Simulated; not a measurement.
**Run report: Si$_{7}$N$_{8}$O$_{2}$, single-point calculation**

The run: single-point calculation of Si$_{7}$N$_{8}$O$_{2}$ (disordered cell, 17 atoms in the cell). Method and program: DFT PBE, scalar-relativistic, plane waves, PAW, no spin polarisation.

It belongs to a series of runs on one base structure; here: last frame at 4000 K on a finer mesh. Figures and captions count atoms from 1; the log counts them from 0 in places.

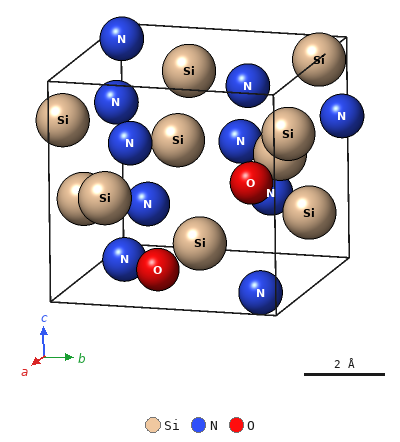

Fig. 1: The structure as given in the input (spheres-only view of the cell of the calculation, seen slightly off an axis). An atom can appear more than once, as a periodic image.

Input
```yaml
crystal:
  lattice:
    - [5.838629, 0.062781, 0.107587]
    - [0.062781, 6.036717, 0.097963]
    - [0.107587, 0.097963, 5.820509]
  atoms:
    - { symbol: Si, position: [0.8414350779, 0.6135976949, 0.2615686584] }
    - { symbol: Si, position: [0.5433579714, 0.4774522138, 0.9571830939] }
    - { symbol: Si, position: [0.8209680172, 0.0054224537, 0.7771373366] }
    - { symbol: Si, position: [0.3107351525, 0.800123719, 0.539962748] }
    - { symbol: Si, position: [0.2107586821, 0.9461639732, 0.9499373671] }
    - { symbol: Si, position: [0.9960653869, 0.245379774, 0.4845400387] }
    - { symbol: Si, position: [0.6447498754, 0.0367289922, 0.3762741643] }
    - { symbol: "N", position: [0.8423291775, 0.8808979921, 0.0558857372] }
    - { symbol: "N", position: [0.3124857367, 0.6622044661, 0.8408657502] }
    - { symbol: "N", position: [0.0809932985, 0.55167569, 0.5206864275] }
    - { symbol: "N", position: [0.7437334574, 0.2781006794, 0.6697530913] }
    - { symbol: "N", position: [0.1618838235, 0.0287506155, 0.6868042021] }
    - { symbol: "N", position: [0.3757352121, 0.126266318, 0.0365647563] }
    - { symbol: "N", position: [0.1433057508, 0.703699411, 0.3109920307] }
    - { symbol: "N", position: [0.3032989651, 0.2089477619, 0.2739167882] }
    - { symbol: O, position: [0.7564124043, 0.3980937701, 0.1074292135] }
    - { symbol: O, position: [0.720988287, 0.8063121336, 0.5162608042] }
basis:
  ecutwfc: 420
kpoints:
  mp_grid: { grid: [4, 4, 4] }
hamiltonian:
  xc: pbe
scf:
  occupations: { method: fermi_dirac, width: 0.3447 }
output:
  forces: true
  stress: true
  eigenvalues: true
  populations: true
  write_density: true
  write_potential: true
  elf: true
  volumetric_format: npy
```

Run as:
```bash
dft run input.yaml --threads 2 --pin off --max-ram 5120MiB --backend cpu --events-out ev --progress --plain --runs-dir out
```

Output
```
band count auto-derived: 63 (N_el = 80.0; filled up to band 40; 57 by the electrons, moments and atoms)
Engine: dft, x86_64-unknown-linux-gnu
Pseudopotentials: kind: paw
Pseudopotential: Si, paw, valence charge 4, recommended cutoff 420 eV (normal), Si.paw
Pseudopotential: N, paw, valence charge 5, recommended cutoff 420 eV (normal), N.paw
Pseudopotential: O, paw, valence charge 6, recommended cutoff 420 eV (normal), O.paw
Functional definition: PBE
  parameter kappa = 0.804
  parameter beta = 0.06672455060314922
  exchange = pbe_x(kappa = kappa, mu = beta*pi^2/3)
  correlation = pbe_c(beta = beta)
Crystal: 17 atoms, lattice volume = 205.003 Å³
Basis set: ecut = 420 eV, 3997 PW (Γ), exchange–correlation on 80×90×80 points (8 copies of the dense FFT grid, shifted against one another)
Bands: 63, of which v1, the nominal top of the filled ones, is band 40 counted from 1 (39 counted from 0)
Symmetry: 1 space group operations
Space group: P1 (ITA 1), of the structure as read, at distance tolerance 5.9e-5 Å
k-points: 36 of 64 (time reversal used)
Non-local potential: Si, projectors of the file, l = 0: 2, l = 1: 2, l = 2: 2
Non-local potential: N, projectors of the file, l = 0: 2, l = 1: 2, l = 2: 1
Non-local potential: O, projectors of the file, l = 0: 2, l = 1: 2, l = 2: 1
PAW form: soft (Blöchl's): semilocal exchange-correlation on the pseudo side does not see the compensation charge
PAW one-centre angular grid: Si, 110 points (default); XC on 64 Gauss nodes
PAW one-centre angular grid: N, 110 points (default); XC on 64 Gauss nodes
PAW one-centre angular grid: O, 110 points (default); XC on 64 Gauss nodes
Initial density: superposition of atomic densities (neutral atoms: chi_scale 0, normalization atom), corrected by the library's trained network
Initial wavefunctions: pseudopotential atomic-orbital guess
Functional: x = pbe(κ = 0.804, μ = 0.2195149727645171), c = pbe(β = 0.06672455060314922)
SCF iter   1: F=—  HF=-8647.109378 eV  |F-HF|=—  |Δ(HF+E_count)|=         —  Δρ=1.00e-2  dr2=3.09e-1  ethr=1.77e-3  ⟨swp⟩=7.1  Hψ=10751  notcnv=0
preconditioner: auto → LDOS  [metal: Δε(μ)=0.057 eV  Ē_g=12.717 eV  σ=0.345 eV  W_gap=0.04  n_scr=36 (ndim 8)  ℏωp=23.2 eV  f_vac=0.024  D(μ)=4.86/eV (n_scr^D=26)  β→1.0]
SCF iter   2: F=—  HF=-8647.078606 eV  |F-HF|=—  |Δ(HF+E_count)|=   3.08e-2  Δρ=3.54e-3  dr2=2.91e-2  ethr=3.86e-4  ⟨swp⟩=2.1  Hψ=3829  notcnv=0
SCF iter   3: F=—  HF=-8647.073457 eV  |F-HF|=—  |Δ(HF+E_count)|=   5.15e-3  Δρ=1.40e-3  dr2=6.02e-3  ethr=3.63e-5  ⟨swp⟩=2.1  Hψ=3356  notcnv=0
SCF iter   4: F=—  HF=-8647.072189 eV  |F-HF|=—  |Δ(HF+E_count)|=   1.27e-3  Δρ=4.58e-4  dr2=6.42e-4  ethr=7.52e-6  ⟨swp⟩=2.9  Hψ=3803  notcnv=0
SCF iter   5: F=—  HF=-8647.072119 eV  |F-HF|=—  |Δ(HF+E_count)|=   6.97e-5  Δρ=1.22e-4  dr2=4.28e-5  ethr=8.03e-7  ⟨swp⟩=2.0  Hψ=3153  notcnv=0
SCF iter   6: F=—  HF=-8647.072076 eV  |F-HF|=—  |Δ(HF+E_count)|=   4.29e-5  Δρ=2.86e-5  dr2=1.59e-6  ethr=5.36e-8  ⟨swp⟩=2.4  Hψ=3773  notcnv=0
SCF iter   7: F=-8647.072077 eV  HF=-8647.072077 eV  |F-HF|=1.76e-8  |Δ(HF+E_count)|=   3.70e-7  Δρ=6.51e-6  dr2=9.79e-8  ethr=1.25e-10  ⟨swp⟩=10.9  Hψ=17745  notcnv=0
SCF 1 converged in 7 iterations: F = -8647.072077 eV  dr2 = 9.79e-8
  greatest PAW one-centre occupation: 0.884 electrons in one spin orbital (limit 2), on the O atom at site 15 (counted from 0), in its partial waves of l = 0
```

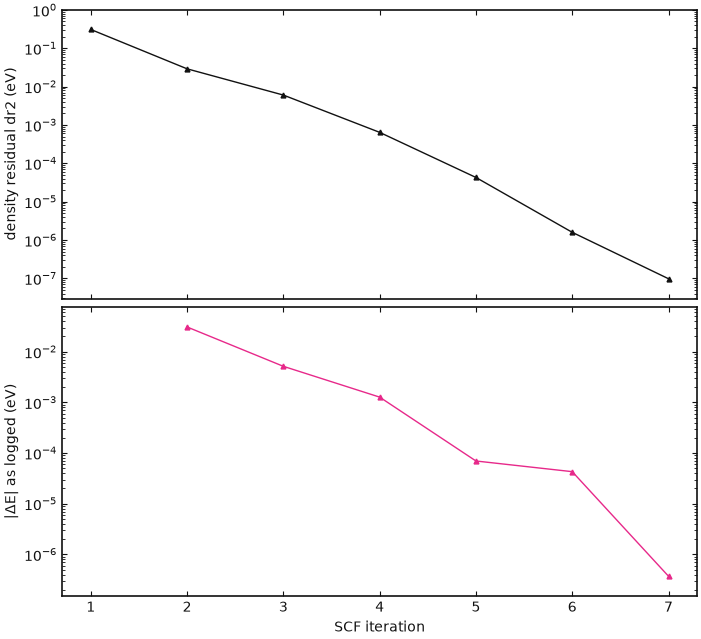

Fig. 2: Convergence of the self-consistent field: density residual dr2 and size of the energy change against the SCF iteration. The residual falls at every step.

```
SCF converged after 7 iterations
Free energy (F): -8647.072077 eV
Harris-Foulkes:  -8647.072077 eV  (|F-HF|=1.76e-8)
Internal energy: -8645.217214 eV  (E = F + TS)
E sigma→0 (E₀):  -8646.144645 eV
Entropy (-TS):   -1.854863 eV (-109.110 meV/atom)
Fermi energy:    7.883945 eV
--- Per-component energies (eV) ---
  E_band       = -46.305173
  E_kinetic    = 1683.176576
  E_local      = -3119.132746  (includes V_loc(G=0)·N_el)
  E_nonlocal   = 633.628531
  E_hartree    = 1057.877987
  E_xc         = -1012.594530
  E_vxc        = -1124.212862  (∫ρ·V_xc dr)
  E_paw        = -4917.496445  (= ΣΔE_a)
  E_vpaw       = -235.524419  (= ΣTr[D̂ρ^β])
  E_aug_tail   = 0.005641  (compensation charges beyond the density's cutoff)
  E_ewald      = -2970.682228
  E_smearing   = -1.854863  (= −TS)
  E_closure    = 0.000000  (closes the sum)
  Σ components = -8647.072077   (vs F -8647.072077, Δ=0.00e0)
--- Forces (eV/Å), atoms counted from 1 ---
  atom   1  Si     2.84839257     3.07107750     0.88624210
  atom   2  Si    -3.87483148    -1.24212016    -3.28666826
  atom   3  Si    -0.30984327    -0.84958031     1.40953633
  atom   4  Si    -1.76790346    -0.47173067    -0.14159293
  atom   5  Si    -1.90679182    -5.85622865     1.72722240
  atom   6  Si     3.11756318     1.70684770    -0.98560645
  atom   7  Si    -1.24789797     2.62061106    -2.06106757
  atom   8  N      0.54308543     0.46809801    -1.37981710
  atom   9  N      2.31722859     0.96251758     0.66494217
  atom  10  N     -1.64269989    -2.63403222    -1.14029142
  atom  11  N     -0.94064284    -1.67313974     1.63176750
  atom  12  N     -3.90334451     1.00886652    -4.07298672
  atom  13  N      1.65204723     5.20732078     3.96745467
  atom  14  N      0.01762031    -0.66161187     0.10362177
  atom  15  N      1.96469290    -0.98157551    -0.52378184
  atom  16  O      1.83538267     0.73703331     1.35849724
  atom  17  O      1.29799486    -1.41234283     1.84259197
  max |Σ_I F_I| component: 6.39e-5 eV/Å
--- Stress (GPa, compression-positive) ---
       -4.816378       1.129073       9.146570
        1.129074      -8.178647      -1.049004
        9.146567      -1.049004       6.218694
  P = ⅓ Tr σ = -2.2588 GPa (-22.588 kbar)
--- Band table (eV; the first three rows and the last of 36) ---
  k-point 0: bands = ["-14.5475", "-13.9077", "-11.6278", "-10.8645", "-9.9402", "-8.7247", "-8.1053", "-7.7260", "-5.0807", "-4.5888", "-3.2589", "-2.2528", "-2.1191", "-1.4057", "-0.7398", "-0.4376", "-0.3646", "0.0483", "0.1097", "0.6698", "1.2304", "1.3689", "1.8584", "2.2261", "2.3344", "2.5074", "3.0007", "3.2233", "3.3146", "3.4465", "3.9273", "4.1286", "4.4106", "4.7355", "5.4588", "5.8026", "6.0020", "7.0627", "7.2683", "7.7080", "8.2940", "8.7578", "9.1326", "9.4501", "10.1242", "10.2296", "10.7745", "10.8010", "11.0828", "11.5298", "11.6137", "11.8520", "12.5661", "12.9554", "13.4794", "13.6936", "14.0157", "14.2747", "14.5403", "14.8502", "14.9633", "15.1149", "15.3042"]
  k-point 1: bands = ["-14.5391", "-13.9081", "-11.5808", "-10.8766", "-10.0566", "-8.7231", "-8.1012", "-7.7337", "-4.9969", "-4.5519", "-3.1974", "-2.1617", "-1.9859", "-1.6229", "-0.9240", "-0.5448", "-0.3023", "0.0475", "0.3553", "0.8550", "1.2307", "1.3471", "1.5668", "2.1008", "2.1793", "2.6593", "2.9786", "3.1040", "3.5089", "3.6438", "3.8986", "4.0812", "4.4706", "4.6137", "5.4819", "5.8560", "6.2228", "6.9572", "7.1536", "7.6625", "8.2136", "8.5549", "9.1967", "9.5141", "9.9934", "10.1888", "10.5619", "10.7914", "10.9904", "11.6158", "11.7780", "12.1290", "12.6310", "12.8795", "13.1892", "13.6387", "13.8608", "14.3174", "14.5027", "14.9004", "15.2247", "15.4286", "15.6906"]
  k-point 2: bands = ["-14.5306", "-13.9085", "-11.5256", "-10.8973", "-10.1646", "-8.7245", "-8.0940", "-7.7546", "-4.8988", "-4.4892", "-3.1695", "-2.2905", "-1.9865", "-1.1707", "-0.9284", "-0.8477", "-0.4140", "-0.0285", "0.4767", "0.7920", "1.0721", "1.5744", "1.7546", "1.8187", "2.4561", "2.5690", "2.7180", "2.9920", "3.5840", "3.6962", "3.9537", "4.1029", "4.5199", "4.6277", "5.5846", "5.6728", "6.6420", "6.8294", "7.0966", "7.5646", "8.0394", "8.4725", "9.0977", "9.5934", "9.8458", "10.1967", "10.4021", "10.5605", "11.3247", "11.5124", "12.0010", "12.1367", "12.8077", "12.8559", "13.0951", "13.3257", "13.8256", "14.4675", "14.6384", "15.0635", "15.3122", "15.5534", "15.6345"]
  k-point 35: bands = ["-14.5190", "-13.8832", "-11.5295", "-10.8321", "-10.3119", "-8.7395", "-8.2052", "-7.8180", "-4.8119", "-4.4139", "-2.8841", "-2.1573", "-1.9159", "-1.4283", "-0.9934", "-0.5304", "-0.2032", "0.2184", "0.3876", "0.8245", "0.9003", "1.3338", "1.6887", "2.0601", "2.2458", "2.6180", "2.7901", "2.9306", "3.2315", "3.4591", "3.8308", "3.9699", "4.3215", "4.8543", "5.6761", "5.7960", "6.4077", "7.0727", "7.2584", "7.6428", "7.9573", "8.1802", "9.0643", "9.4080", "9.8957", "10.2957", "10.4359", "10.9044", "11.0935", "11.5970", "11.7563", "12.1885", "12.6563", "12.7894", "13.1983", "13.4419", "13.7737", "14.3400", "14.6499", "14.8894", "14.9323", "15.2110", "15.6894"]
--- Löwdin populations: 17 sites ---
  site symbol       q [e]
     0     Si      2.7497
     1     Si      2.8048
     2     Si      2.8117
     3     Si      2.9273
     4     Si      2.6685
     5     Si      3.0806
     6     Si      3.2024
     7      N      5.7818
     8      N      5.7551
     9      N      5.4717
    10      N      5.7790
    11      N      5.8504
    12      N      5.5681
    13      N      5.5762
    14      N      5.4254
    15      O      6.6681
    16      O      6.6739
  spilling = 0.015066 (of n_electrons = 80.000000)
```

File populations.tsv
```
# site	symbol	l	j	q
# orbitals = lowdin
# n_electrons = 80.000000
# spilling = 0.015066
0	Si	0_3S	-	1.007950
0	Si	1_3P	-	1.741757
1	Si	0_3S	-	1.139126
1	Si	1_3P	-	1.665644
2	Si	0_3S	-	0.979892
2	Si	1_3P	-	1.831759
3	Si	0_3S	-	1.061244
3	Si	1_3P	-	1.866048
4	Si	0_3S	-	0.864944
4	Si	1_3P	-	1.803578
5	Si	0_3S	-	1.079174
5	Si	1_3P	-	2.001462
6	Si	0_3S	-	1.298484
6	Si	1_3P	-	1.903927
7	N	0_2S	-	1.556536
7	N	1_2P	-	4.225276
8	N	0_2S	-	1.566325
8	N	1_2P	-	4.188770
9	N	0_2S	-	1.602164
9	N	1_2P	-	3.869538
10	N	0_2S	-	1.597421
10	N	1_2P	-	4.181626
11	N	0_2S	-	1.457236
11	N	1_2P	-	4.393164
12	N	0_2S	-	1.470626
12	N	1_2P	-	4.097445
13	N	0_2S	-	1.535814
13	N	1_2P	-	4.040420
14	N	0_2S	-	1.664080
14	N	1_2P	-	3.761315
15	O	0_2S	-	1.711851
15	O	1_2P	-	4.956268
16	O	0_2S	-	1.764210
16	O	1_2P	-	4.909661
```

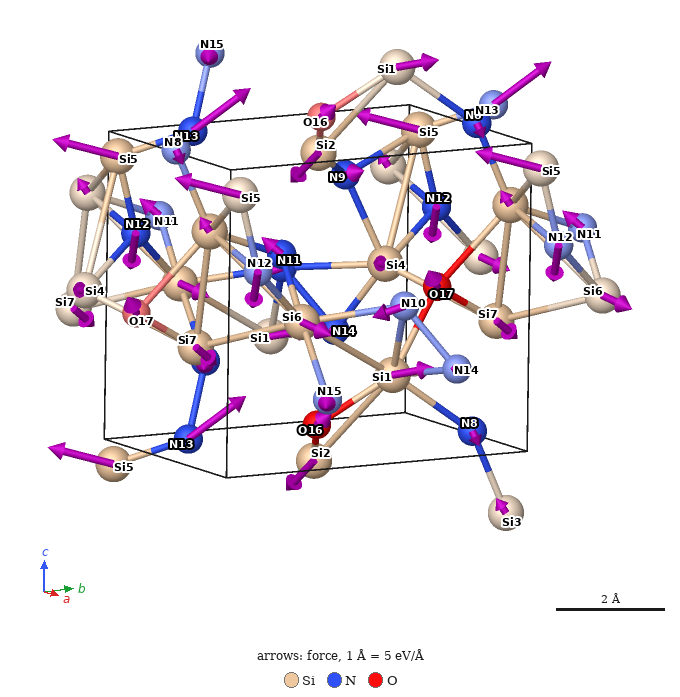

Fig. 3: Forces on the atoms as pink arrows (ball-and-stick view of the cell of the calculation, seen slightly off an axis; neighbours outside the cell are drawn fainter; atoms are numbered from 1 in the order of the input). The largest act on N13 (6.75 eV/Å); Si5 (6.40 eV/Å); N12 (5.73 eV/Å); Si2 (5.23 eV/Å), among others. The geometry is not a stationary point of this energy.

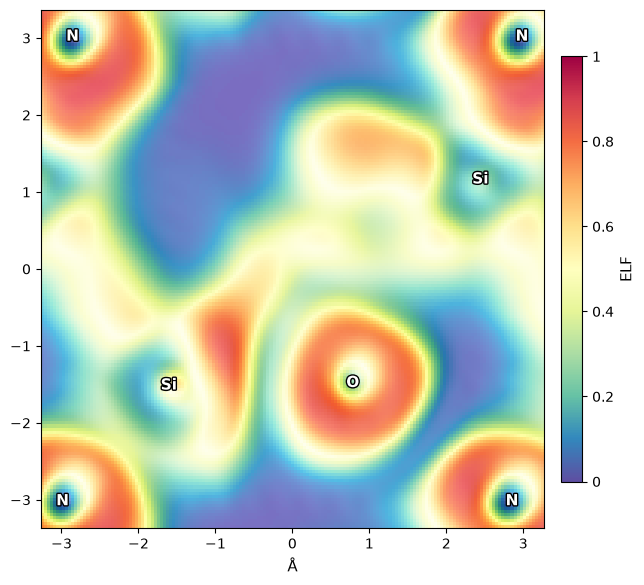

Fig. 4: ELF on the (001) plane of the calculation cell. The section cuts through Si, N and O sites. In a PAW calculation such maps are meaningful between the atoms, not at the nuclei.

Key numbers

```json
{"quantity": "outcome", "value": "converged"}
{"quantity": "electrons treated", "value": "80"}
{"quantity": "free energy", "value": "−8647.0721 eV"}
{"quantity": "Fermi energy", "value": "7.884 eV"}
{"quantity": "gap on the k-point mesh", "value": "none (metallic)"}
{"quantity": "pressure", "value": "−2.26 GPa"}
{"quantity": "largest force (length of the vector)", "value": "6.752 eV/Å"}
{"quantity": "hardware", "value": "2 threads of Intel Xeon @ 2.50GHz (Skylake/Cascade Lake), 189 GiB of memory available, shared host"}
{"quantity": "wall time", "value": "54 s (CPU time 1.7 min)"}
{"quantity": "peak memory", "value": "0.7 GiB"}
```
